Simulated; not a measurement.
# States layer by layer in B/Cu(100)

The density of states of B/Cu(100), projected onto the atoms of each layer (PBE, 6 × 6 k-points in the plane). Symbols along the top name the layers, the dashed line is the Fermi level. The brightest or darkest 1 % of values share one colour.

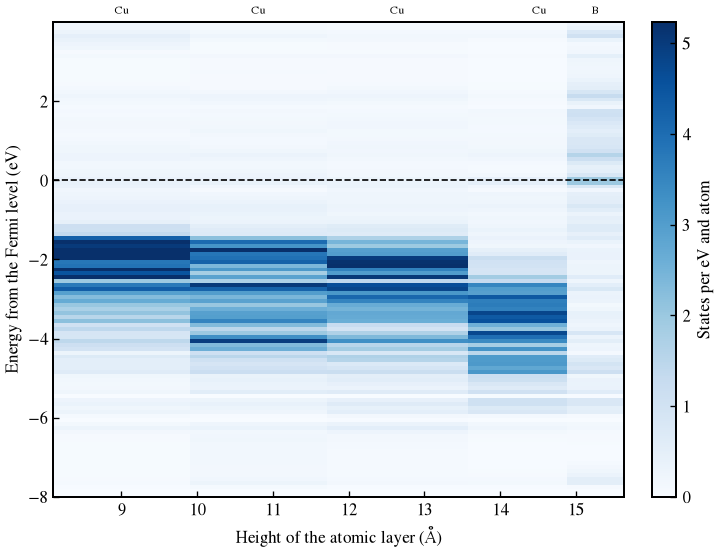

Within 1 eV of the Fermi level the B layer at 15.3 Å has the most states, 0.83 per eV and atom, and the Cu layers at 12.6 and 14.5 Å the fewest, 0.22. There is one B atom to 13.0 Å² of surface. B sits on the upper face alone, in hollows; whether it would rather sit elsewhere isn't told here. The lower face is bare.

Unless a measurement is named, the values are calculated.

Measured cost: 4.6 min on 4 threads of Arm Neoverse V1, shared host (relaxation of atoms and DOS, PBE, Cu8B, 18 atoms, k-mesh 6×6×1, cutoff 420 eV).
